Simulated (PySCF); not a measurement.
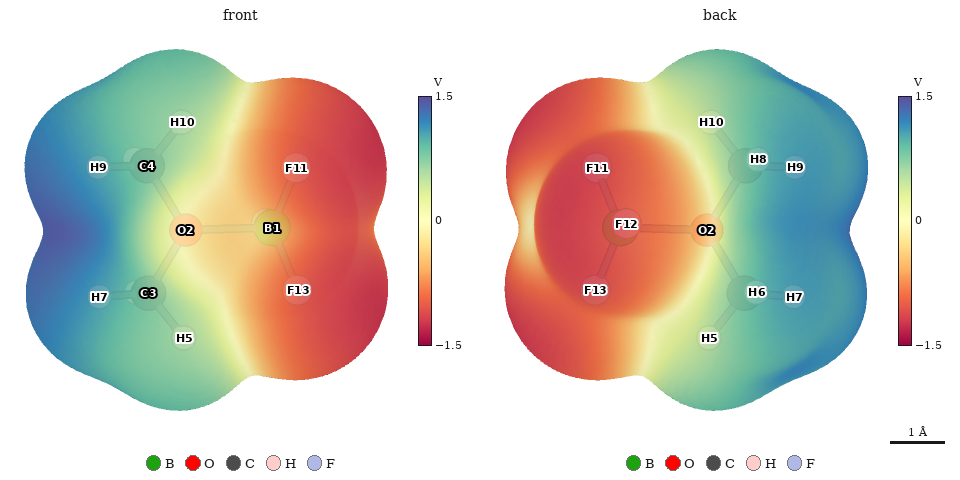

Figure 1: C₂H₆BF₃O (SMILES CO(C)->B(F)(F)F). The electrostatic potential painted on the density surface at 0.001 e/bohr³, seen from the front and from behind; red is negative and blue positive.

Geometry: PBE0-D3(BJ)/def2-SVP.

Computed with CAM-B3LYP/def2-SVPD, SCF density, gas phase in PySCF 2.14.0.

```tsv
atom	x (Å)	y (Å)	z (Å)
B	0.2664	-0.2970	-1.5246
O	0.1752	-0.3086	0.1654
C	-1.1350	-0.5040	0.6875
C	0.9197	0.7187	0.8107
H	-1.5790	-1.3239	0.1143
H	-1.7338	0.4121	0.5656
H	-1.0582	-0.7769	1.7494
H	0.4088	1.6877	0.6989
H	1.0334	0.4619	1.8733
H	1.8975	0.7490	0.3197
F	1.6009	-0.2586	-1.7379
F	-0.4050	0.8378	-1.8490
F	-0.3604	-1.4502	-1.8512
```

> Where is the surface potential most negative and most positive?

The most negative region (about −1.2 V, or −28 kcal/mol for a unit charge) lies over F11, F12 and F13, the most positive (about +1.4 V, or +32 kcal/mol for a unit charge) over H7 and H9.

> How polar is the molecule by this calculation?

Its dipole moment is 5.41 D.

Cost: the TDDFT CAM-B3LYP/def2-SVPD run behind this (13 atoms in its input) took 1.8 min on one thread of Intel Xeon at 2.5 GHz, with a peak memory of 0.94 GiB. The host was shared with other jobs.
